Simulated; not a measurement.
```
CELL_PARAMETERS angstrom
3.53123 0.00000 0.00000
0.00000 3.53123 0.00000
0.00000 0.00000 3.53123
ATOMIC_POSITIONS crystal
Mo 0.00000 0.00000 0.00000
Se 0.50000 0.50000 0.50000
```

Space group Pm-3m; started from the CsCl (B2) prototype, which need not be the ambient phase; Hubbard U of 4.38 eV on Mo d only; spin-polarised.

These are results of DFT r2SCAN+U, scalar-relativistic, plane waves, PAW, not measurements.

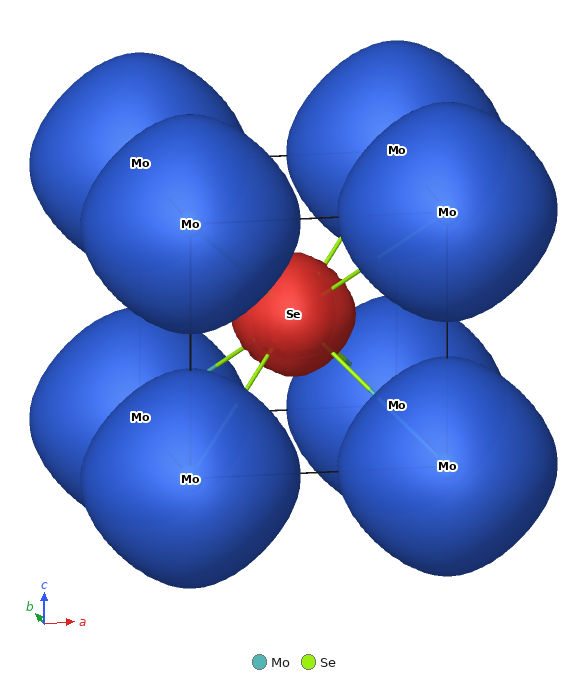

MoSe. Isosurfaces of the magnetisation density (up minus down) at +0.08 (blue) and −0.08 e/Å³ (red), seen slightly off an axis. Sticks mark near contacts.

Core electrons are frozen (PAW), and the valence fields are smoothed inside the atomic spheres.

Q: Which atoms carry the moments, and with what signs?

A: The largest spin moments sit on Mo: +3.8 μB in one cell of 2 atoms, with smaller moments on other sites: Se (up to −0.44 μB): parallel main moments in this solution. The cell of the calculation (2 atoms) carries 4.0 μB of net spin moment.

The r2SCAN+U single point behind this (2 atoms in its input) took 25 s of wall time on one thread of AMD EPYC 7R43 (Zen 3), with a peak memory of 0.65 GiB. The host was shared, so the time is rough. The program was a development build.
